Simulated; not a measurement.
# Al₇GaAs₈: an alloy's bands

An alloy of AlAs and GaAs with 12.5 % of GaAs (Al₇GaAs₈, 16 atoms in one periodic arrangement; its atoms are relaxed, its cell lies between those of the end members). It has the zinc-blende structure. The map gives the weight that the alloy's states hold at each wave vector k of the two-atom cell. For this picture levels are drawn 200 meV wide (full width at half height); dark means much weight. Computed with LDA (a plane-wave cutoff of 420 eV and 4 × 4 × 4 k-points). Zero is the highest filled state on the path.

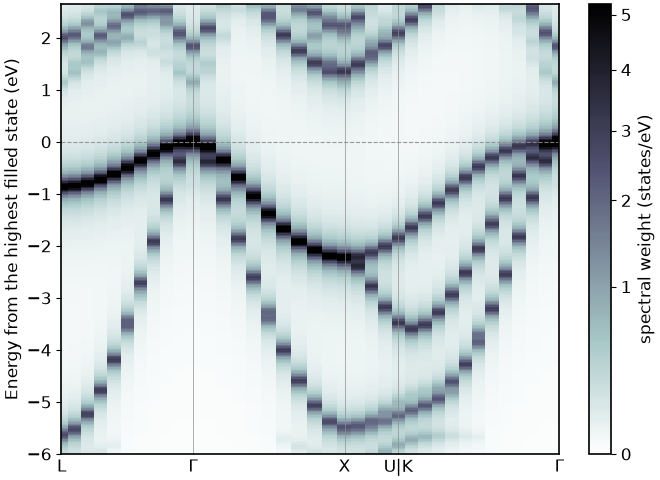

The table counts levels that hold over a fifth of a state; what lies within 0.08 eV is counted together and can hold more than one state. Of the labelled points, Γ has the lowest empty level, at 1.15 eV.

| point | highest filled level (eV) | small-cell states held | lowest empty level (eV) | small-cell states held  |
| --- | --- | --- | --- | --- |
| L | −0.84 | 1.99 | 2.00 | 0.74 |
| Γ | 0.00 | 2.96 | 1.15 | 0.23 |
| X | −2.22 | 2.00 | 1.35 | 0.99 |
| U | −1.85 | 1.00 | 2.09 | 0.93 |
| K | −1.85 | 1.00 | 2.09 | 0.93 |

The functional lowers Γ against X, so which of the two valleys is lower can differ in the real alloy. One arrangement and one direction of each kind are shown; averaging over many would merge split levels into broadened bands. The functional's gaps are too small as a rule. Spin–orbit coupling is left out.

Run time: 59 s on 4 threads of Arm Neoverse V1, shared host (SCF, states at listed k-points and DOS, LDA, Al7GaAs8, 16 atoms, k-mesh 4×4×4, cutoff 420 eV).
